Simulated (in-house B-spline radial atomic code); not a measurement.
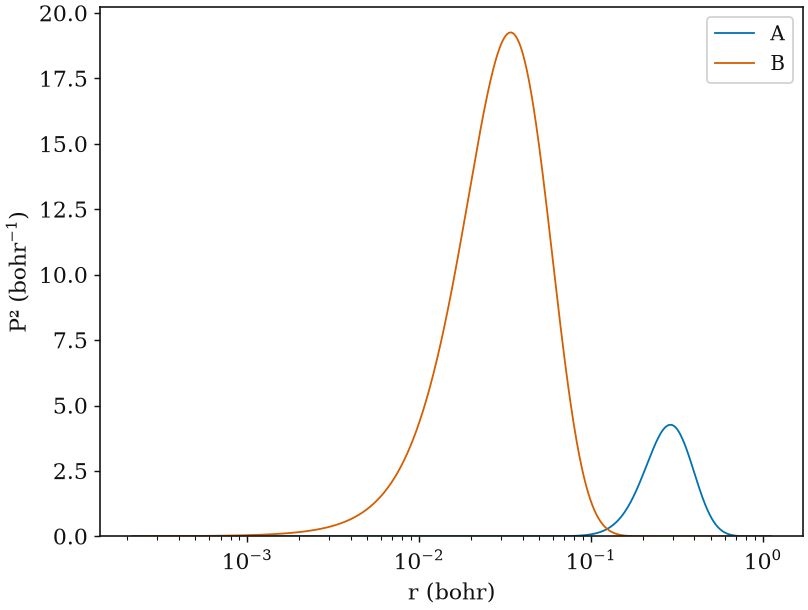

System: Np⁸⁴⁺ (Z = 93, 9 electrons), configuration [He] 2s1 2p5 5g1 (2p1/2: 2, 2p3/2: 3, 5g7/2: 1). All numbers are computed, not measured: Dirac-Hartree-Fock, average of configuration, Fermi nucleus, basis-set limit (an in-house B-spline radial code).

```
Z = 93
electrons = 9.0
configuration = 1s2 2s1 2p-2 2p+3 5g-1
hamiltonian = dirac
method = hf
spin_polarised = False
nucleus = fermi
rms_radius = 5.743554869145866
mass_number = 237
atomic_mass = 237.04817164
speed_of_light = 137.035999084
```

The plot shows the radial probability densities P² (large components) of 5g7/2 and 2p1/2.

Which curve belongs to which orbital?

Answer. A is 5g7/2; B is 2p1/2. 2p1/2: outer maximum at 0.0335 bohr, ⟨r⟩ = 0.0439 bohr, 0 nodes, eigenvalue −30.93 keV; 5g7/2: outer maximum at 0.290 bohr, ⟨r⟩ = 0.319 bohr, 0 nodes, eigenvalue −3963 eV.

Run time: the run behind this took 0.33 s of wall time on one thread (processor not recorded).
